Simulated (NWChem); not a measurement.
**Run report: TiH4O4 (charge +1), single-point calculation**

- system: TiH4O4, charge +1, multiplicity 2
- method: HF/def2-SVP, UHF (NWChem 7.3.0)

The run did not end well. The geometry is that of the parent species in another charge or spin state. The geometry comes from this level: PBE0-D4/def2-TZVP.

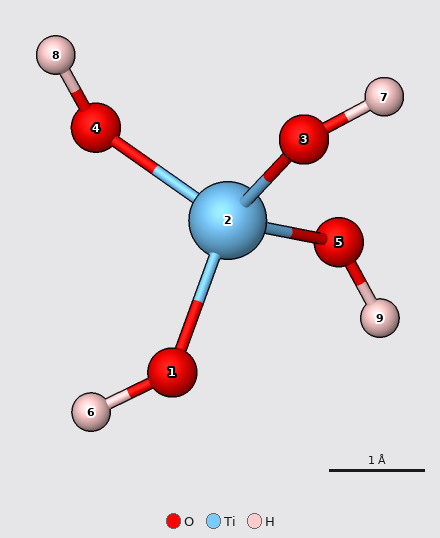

Fig. 1: The structure as given in the input (ball-and-stick view, seen at a tilt; atoms are numbered from 1 in the order of the input). Sticks mark near contacts. Bond lengths as drawn: H–O 0.96 Å and O–Ti 1.80 Å.

## What the run reported

```json
{"quantity": "outcome", "value": "stopped at the time limit"}
{"quantity": "basis functions", "value": "107"}
{"quantity": "hardware", "value": "1 thread of Intel Xeon @ 2.50GHz (Skylake/Cascade Lake), 12 GiB of memory available, shared host"}
{"quantity": "wall time", "value": "2.5 min"}
{"quantity": "peak memory", "value": "0.1 GiB"}
```

The run was cut off by its time limit, so the output is incomplete.

## Input
```
start h4o4ti
title "H4O4Ti hf"
memory 2200 mb
charge 1
geometry units bohr noautosym nocenter noautoz
  O     -0.23668820     2.39690972    -2.40511113
  Ti     0.00013228     0.00017008    -0.00009449
  O      3.12127954    -1.35173999    -0.12494869
  O     -2.33500229    -2.41733766    -0.53636097
  O     -0.54894654     1.37247029     3.06574049
  H     -1.53723551     2.67197825    -3.63377326
  H      4.29153023    -1.67424065     1.21789069
  H     -2.12242700    -4.11251648    -1.13487502
  H     -0.63262361     3.11428755     3.55153238
end
basis spherical bse
  * library def2-SVP
end
scf
  nopen 1
  uhf
  thresh 1e-08
  maxiter 80
  print medium
end
task scf energy
```

Command:
```bash
nwchem h4o4ti.nw > h4o4ti.out
```

## Log
```
Northwest Computational Chemistry Package (NWChem) 7.3.0
             --------------------------------------------------------

           Job information
           ---------------

    nwchem branch   = 7.3.0
    use scalapack   = T
    input           = h4o4ti.nw
    prefix          = h4o4ti.
    data base       = ./h4o4ti.db
    status          = startup
    nproc           =        1

           Memory information
           ------------------

    heap     =     72089600 doubles =      550.0 Mbytes
    stack    =     72089597 doubles =      550.0 Mbytes
    global   =    144179200 doubles =     1100.0 Mbytes (distinct from heap & stack)
    total    =    288358397 doubles =     2200.0 Mbytes
    verify   = yes
    hardfail = no

           Directory information
           ---------------------

  0 permanent = .
  0 scratch   = .

                                NWChem Input Module
                                -------------------

                                     H4O4Ti hf
                                     ---------

                             Geometry "geometry" -> ""
                             -------------------------

 Output coordinates in a.u. (scale by  1.000000000 to convert to a.u.)

  No.       Tag          Charge          X              Y              Z
 ---- ---------------- ---------- -------------- -------------- --------------
    1 O                    8.0000    -0.23668820     2.39690972    -2.40511113
    2 Ti                  22.0000     0.00013228     0.00017008    -0.00009449
    3 O                    8.0000     3.12127954    -1.35173999    -0.12494869
    4 O                    8.0000    -2.33500229    -2.41733766    -0.53636097
    5 O                    8.0000    -0.54894654     1.37247029     3.06574049
    6 H                    1.0000    -1.53723551     2.67197825    -3.63377326
    7 H                    1.0000     4.29153023    -1.67424065     1.21789069
    8 H                    1.0000    -2.12242700    -4.11251648    -1.13487502
    9 H                    1.0000    -0.63262361     3.11428755     3.55153238

      Atomic Mass
      -----------

      O                 15.994910
      Ti                45.948000
      H                  1.007825

 Effective nuclear repulsion energy (a.u.)     327.3350932449

            Nuclear Dipole moment (a.u.)
            ----------------------------
        X                 Y               Z
 ---------------- ---------------- ----------------
     0.0072943500     0.0056693100    -0.0067463900

            XYZ format geometry
            -------------------
     9
 geometry
 O                    -0.12525001     1.26839009    -1.27273009
 Ti                    0.00007000     0.00009000    -0.00005000
 O                     1.65171012    -0.71531005    -0.06612000
 O                    -1.23563009    -1.27920009    -0.28383002
 O                    -0.29049002     0.72628005     1.62232012
 H                    -0.81347006     1.41395010    -1.92291014
 H                     2.27098016    -0.88597006     0.64448004
 H                    -1.12314008    -2.17625016    -0.60055004
 H                    -0.33477002     1.64801012     1.87939013

 ==============================================================================
                                internuclear distances
 ------------------------------------------------------------------------------
       center one      |      center two      | atomic units |       a.u.
 ------------------------------------------------------------------------------
    2 Ti               |   1 O                |     3.40361  |     3.40361
    3 O                |   2 Ti               |     3.40365  |     3.40365
    4 O                |   2 Ti               |     3.40364  |     3.40364
    5 O                |   2 Ti               |     3.40353  |     3.40353
    6 H                |   1 O                |     1.81016  |     1.81016
    7 H                |   3 O                |     1.81017  |     1.81017
    8 H                |   4 O                |     1.81026  |     1.81026
    9 H                |   5 O                |     1.81023  |     1.81023
 ------------------------------------------------------------------------------
                         number of included internuclear distances:          8
 ==============================================================================

 ==============================================================================
                                 internuclear angles
 ------------------------------------------------------------------------------
        center 1       |       center 2       |       center 3       |  degrees
 ------------------------------------------------------------------------------
    2 Ti               |   1 O                |   6 H                |   129.54
    1 O                |   2 Ti               |   3 O                |   108.52
    1 O                |   2 Ti               |   4 O                |   109.94
    1 O                |   2 Ti               |   5 O                |   109.96
    3 O                |   2 Ti               |   4 O                |   109.95
    3 O                |   2 Ti               |   5 O                |   109.95
    4 O                |   2 Ti               |   5 O                |   108.52
    2 Ti               |   3 O                |   7 H                |   129.52
    2 Ti               |   4 O                |   8 H                |   129.54
    2 Ti               |   5 O                |   9 H                |   129.58
 ------------------------------------------------------------------------------
                            number of included internuclear angles:         10
 ==============================================================================

 Summary of "ao basis" -> "" (spherical)
 ------------------------------------------------------------------------------
       Tag                 Description            Shells   Functions and Types
 ---------------- ------------------------------  ------  ---------------------
 *                          def2-SVP                  on all atoms

                      Basis "ao basis" -> "ao basis" (spherical)
                      -----
  [basis functions not shown]

 Summary of "ao basis" -> "ao basis" (spherical)
 ------------------------------------------------------------------------------
       Tag                 Description            Shells   Functions and Types
 ---------------- ------------------------------  ------  ---------------------
 O                          def2-SVP                 6       14   3s2p1d
 Ti                         def2-SVP                11       31   5s3p2d1f
 H                          def2-SVP                 3        5   2s1p

                                 NWChem SCF Module
                                 -----------------

                                     H4O4Ti hf

  ao basis        = "ao basis"
  functions       =   107
  atoms           =     9
  alpha electrons =    29
  beta  electrons =    28
  charge          =   1.00
  wavefunction    = UHF
  input vectors   = atomic
  output vectors  = ./h4o4ti.movecs
  use symmetry    = F
  symmetry adapt  = F

 Summary of "ao basis" -> "ao basis" (spherical)
 ------------------------------------------------------------------------------
       Tag                 Description            Shells   Functions and Types
 ---------------- ------------------------------  ------  ---------------------
 O                          def2-SVP                 6       14   3s2p1d
 Ti                         def2-SVP                11       31   5s3p2d1f
 H                          def2-SVP                 3        5   2s1p

 Forming initial guess at       0.1s

      Superposition of Atomic Density Guess
      -------------------------------------

 Sum of atomic energies:       -1149.02027810

 Renormalizing density from      58.00 to     57

      Non-variational initial energy
      ------------------------------

 Total energy =   -1136.738432
 1-e energy   =   -2188.794731
 2-e energy   =     724.721207
 HOMO         =      -0.806854
 LUMO         =      -0.342115

 Starting SCF solution at       1.1s

 ----------------------------------------------
         Quadratically convergent UHF

 Convergence threshold     :          1.000E-08
 Maximum no. of iterations :           80
 Integral*density screening:          1.000E-10
 ----------------------------------------------

              iter       energy          gnorm     gmax       time
             ----- ------------------- --------- --------- --------
                 1    -1149.2753988448  1.78D+00  2.53D-01      3.3
                 2    -1149.5729677223  4.66D-01  8.15D-02      7.9
  ga_iter_lsolve: convergence stagnant ... aborting solve

 Disabled NR: increased maxiter to  90

                 3    -1149.6121434436  2.00D-01  5.56D-02     20.6
                 4    -1149.6292460857  1.73D-01  2.73D-02     25.3
                 5    -1149.6346611981  1.07D-01  2.11D-02     27.6
                 6    -1149.6376432202  6.71D-02  9.69D-03     32.3
                 7    -1149.6386675990  3.99D-02  9.86D-03     36.8
                 8    -1149.6390408405  2.28D-02  3.24D-03     41.3
                 9    -1149.6391453614  9.75D-03  2.31D-03     43.6
                10    -1149.6391778991  5.93D-03  1.04D-03     48.2
                11    -1149.6391837555  3.54D-03  5.44D-04     50.5
                12    -1149.6391873866  2.31D-03  3.59D-04     55.3
                13    -1149.6391885530  1.45D-03  3.12D-04     59.8
                14    -1149.6391890151  7.36D-04  2.25D-04     62.1
                15    -1149.6391892575  9.16D-04  1.93D-04     66.8
                16    -1149.6391896194  1.04D-03  1.88D-04     71.5
                17    -1149.6391898593  7.69D-04  1.37D-04     76.2
                18    -1149.6391899722  4.21D-04  5.64D-05     80.9
                19    -1149.6391900041  2.48D-04  3.68D-05     85.4
                20    -1149.6391900153  1.46D-04  2.59D-05     87.8
                21    -1149.6391900193  8.99D-05  1.44D-05     92.3
                22    -1149.6391900208  5.63D-05  9.39D-06     96.9
                23    -1149.6391900214  4.05D-05  5.59D-06    101.4
                24    -1149.6391900217  2.69D-05  4.36D-06    103.7
                25    -1149.6391900218  2.32D-05  3.91D-06    108.4
                26    -1149.6391900219  2.09D-05  3.26D-06    112.8
                27    -1149.6391900221  2.18D-05  2.44D-06    117.3
                28    -1149.6391900222  1.90D-05  2.58D-06    121.9
                29    -1149.6391900223  1.81D-05  1.87D-06    126.7
                30    -1149.6391900223  1.17D-05  1.84D-06    131.2
                31    -1149.6391900223  8.93D-06  1.31D-06    135.9
                32    -1149.6391900223  4.86D-06  1.07D-06    140.7
                33    -1149.6391900223  6.37D-06  7.52D-07    145.4
```
